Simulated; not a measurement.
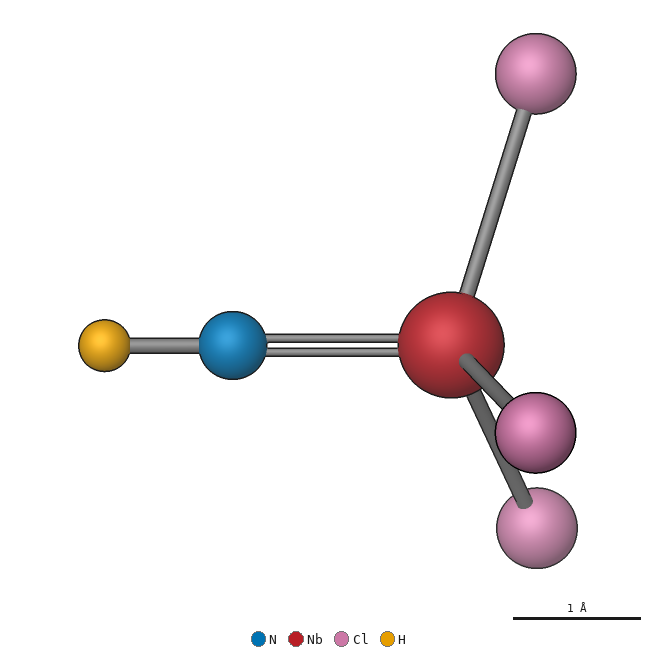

The picture shows the input geometry.

Input file:

```yaml
crystal:
  periodic: [false, false, false]
  atoms:
    - {symbol: N, position_ang: [-0.549856, 0.570514, 1.032007]}
    - {symbol: Nb, position_ang: [0.179788, -0.191051, -0.330286]}
    - {symbol: Cl, position_ang: [1.800793, -1.583512, 0.469990]}
    - {symbol: Cl, position_ang: [-1.465413, -1.342118, -1.414499]}
    - {symbol: Cl, position_ang: [1.054355, 1.465018, -1.634007]}
    - {symbol: H, position_ang: [-0.977567, 1.017149, 1.830794]}
basis:
  gaussian: {orbitals: def2-SVP}
magnetization: {spin_polarized: true, initial_magnetization: 0}
hamiltonian: {xc: {name: revPBE}}
md: {timestep: 2 fs, n_steps: 30, ensemble: nve, temperature: 1000, initial_velocities: maxwell_boltzmann, seed: 382}
```

Command:

```sh
dft run in.yaml --threads 4 --pin off --events-out ev --progress --plain --max-ram 10444MiB
```

Result (its end):

```
mean field -40611.87378140 eV, -1492.4588337496 hartree, gradient 1.7e-5 eV, S^2 0.000000; 1 other end points of the search recorded, 0 dependent functions left out
the calculation of the forces begins
reference -40611.87387074 eV, -1492.4588370328 hartree; 36, 36 occupied and 68, 68 virtual orbitals, 1092 factors
md step    30: t =    60.00 fs  T =   251.2 K  F+E_penalty+E_count = -40611.87378140 eV  E_kin = 0.129898 eV  conserved = -40611.74388328 eV  (35 SCF iters)
Total energy: -40611.87387074 eV, -1492.4588370328 hartree
Atom 0 at    -0.654289     0.458606     1.036599 Å, force     1.740135    -0.658223    -2.550794 eV/Å
Atom 1 at     0.181132    -0.155974    -0.380669 Å, force    -0.127404    -1.266626     0.655635 eV/Å
Atom 2 at     1.912011    -1.669254     0.576334 Å, force    -1.287804     1.150343    -0.806371 eV/Å
Atom 3 at    -1.648959    -1.440749    -1.362297 Å, force     1.269134     0.796551     0.365065 eV/Å
Atom 4 at     1.169095     1.609095    -1.662488 Å, force    -0.537941    -0.708690     0.588402 eV/Å
Atom 5 at    -1.141798     0.756336     1.836524 Å, force    -1.056120     0.686643     1.748063 eV/Å
Dipole moment:    -0.205596     0.234585     0.235078 e Å
```

The run converged.

Time and hardware: a run of the calculation behind this (6 atoms in its input) took 72 s of wall time on 4 threads of Arm Neoverse V1. The host was shared with other jobs. The program was a development build.
